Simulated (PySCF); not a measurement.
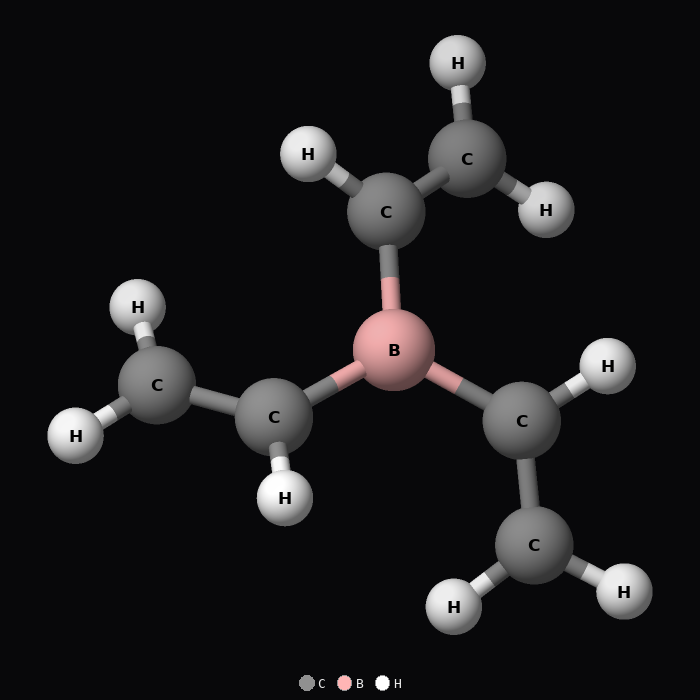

The computed structure is the end point of a GFN2-xTB optimisation. No frequency run is at hand to confirm it as a minimum. Properties computed with CAM-B3LYP/def2-SVPD, gas phase (PySCF 2.14.0). Excitations: vertical, linear response.

Computed properties:

The species is C6H9B (`C=CB(C=C)C=C`).
- dipole moment: 0.26 D
- HOMO energy (Kohn–Sham orbital): −9.04 eV
- LUMO energy (Kohn–Sham orbital): −1.05 eV
- HOMO–LUMO gap: 7.99 eV
- mean static polarisability: 89.6 bohr³
- lowest vertical singlet excitation: 5.06 eV
- its oscillator strength: 0.121
- brightest of the 8 lowest singlets: 5.42 eV
- its oscillator strength: 0.15

The geometry is semi-empirical. Around B such bond lengths and angles can be off by a tenth of an ångström or more and by several degrees, and values that hang on the shape move with them.

Time and hardware: the TDDFT CAM-B3LYP/def2-SVPD run behind this (16 atoms in its input) took 67 s (wall time) on one thread (processor not recorded).
